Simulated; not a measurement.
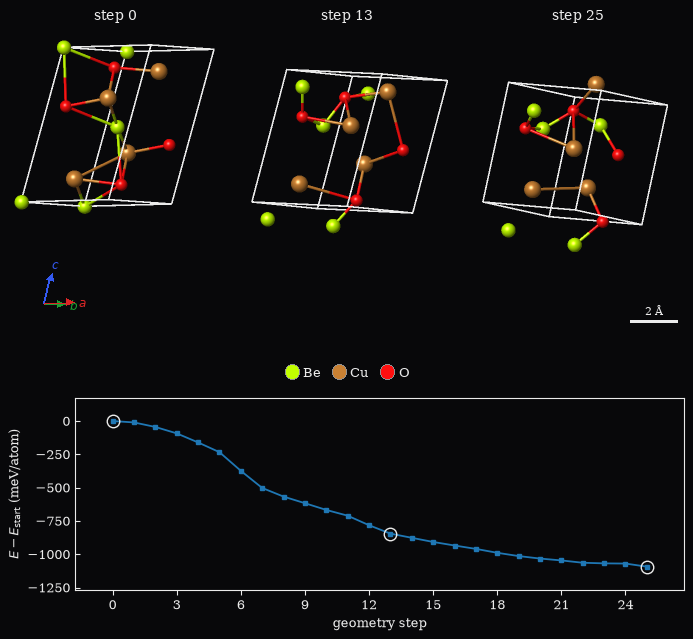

Frames of a relaxation of a crystal of BeCu₂O₂ (built on the CaSi2Ni2-139 type type), marked on the history of the run. A ball-and-stick model of the cell of the calculation, reduced to other axes, seen from a free direction. Lengths and directions refer to the drawn axes.

Case: shaken.

All numbers below come from DFT, PBEsol, plane waves, PAW. (plane-wave cutoff 420 eV; k-point mesh 6 × 6 × 6; occupations fermi dirac; smearing width 0.05 eV; no spin polarisation; cell and atoms relaxed; force threshold 0.01 eV/Å; at most 120 steps)

### What happens along the run?

The run was cut off at its time limit before the relaxation converged, so the last structure is only a point on the way. Over 25 geometry steps the energy falls by 1093 meV per atom. Largest force component: 0.58 eV/Å at the start, 0.61 eV/Å at the end. Pressure: 5.82 GPa at the start and 0.64 GPa at the end. A Be atom moves most relative to the cell: 1.99 Å roughly along [2 −1 −1]. Largest moves by element: Be 1.99 Å, Cu 1.62 Å, O 1.51 Å. The volume changes by −5.0 %, with a 3.890 → 4.154 Å (+6.8 %), b 4.317 → 4.770 Å (+10.5 %), c 6.943 → 5.288 Å (−23.8 %), α 80.6° → 89.6°, β 74.3° → 83.3°, γ 63.8° → 66.8°. Near-neighbour distances that change, for instance: Cu–Cu 5.647 → 2.486 Å, Be–O 4.619 → 1.796 Å, Cu–Cu 2.411 → 4.934 Å, Be–O 2.497 → 4.908 Å. New near contacts form, among them: Be–O (2.55 → 1.59 Å), Be–O (2.58 → 1.54 Å), Be–O (4.62 → 1.80 Å), Cu–O (4.11 → 1.98 Å). Near contacts open, among them: Cu–O (1.96 → 2.92 Å), Cu–O (1.99 → 2.78 Å), Cu–O (2.00 → 3.35 Å). Bond angles that change, for instance: Cu–O–Cu 154.9° → 86.1°, Cu–Cu–O 125.3° → 83.6°, Cu–Cu–O 126.5° → 93.9°. The space group stays P1 (No. 1). From step 0 to 13: a Be atom moves most (1.37 Å), volume +6.9 %, energy −845 meV per atom. From step 13 to 25: a Cu atom moves most (1.38 Å), volume −11.2 %, energy −248 meV per atom.

| step | E − E(0), meV/atom | largest force component, eV/Å | pressure, GPa | volume, Å³/atom |
| --- | --- | --- | --- | --- |
| 0 | 0.00 | 0.5847 | 5.82 | 10.059 |
| 1 | -10.29 | 0.4491 | 2.87 | 10.241 |
| 2 | -44.30 | 0.7561 | -3.58 | 10.665 |
| 3 | -92.38 | 1.0712 | -6.33 | 10.822 |
| 4 | -160.43 | 1.1607 | -8.39 | 10.919 |
| 5 | -233.37 | 1.2769 | -11.18 | 11.105 |
| 6 | -373.41 | 1.8206 | -7.79 | 10.765 |
| 7 | -502.17 | 1.4871 | 1.27 | 10.276 |
| 8 | -567.02 | 1.0177 | 1.37 | 10.234 |
| 9 | -616.52 | 0.9895 | 1.25 | 10.229 |
| 10 | -667.21 | 1.2531 | 1.25 | 10.244 |
| 11 | -710.30 | 1.1368 | 3.24 | 10.252 |
| 12 | -781.81 | 1.0593 | 2.48 | 10.393 |
| 13 | -844.86 | 0.6473 | -1.08 | 10.756 |
| 14 | -876.37 | 0.5692 | -3.06 | 10.926 |
| 15 | -907.49 | 0.5748 | -2.06 | 10.829 |
| 16 | -934.11 | 0.5590 | -1.16 | 10.675 |
| 17 | -959.54 | 0.6647 | 0.76 | 10.448 |
| 18 | -988.94 | 0.6528 | -0.93 | 10.435 |
| 19 | -1013.36 | 0.3095 | 1.46 | 10.259 |
| 20 | -1032.09 | 0.4005 | -0.03 | 10.267 |
| 21 | -1046.13 | 0.5516 | -1.24 | 10.199 |
| 22 | -1063.59 | 0.2497 | -0.35 | 9.985 |
| 23 | -1068.21 | 0.1927 | -0.91 | 9.954 |
| 24 | -1069.67 | 0.6423 | 0.34 | 9.728 |
| 25 | -1093.03 | 0.6078 | 0.64 | 9.554 |

The PBEsol relaxation behind this (10 atoms in its input) was stopped at its time limit after 25 min of wall time on 2 threads of Arm Neoverse V2, with a peak memory of 0.8 GiB. Launch command: `dft run input.yaml --threads 2 --pin off --max-ram 2211MiB --backend cpu --events-out ev --progress --plain --runs-dir out`. The host was shared, and the program was a development build.
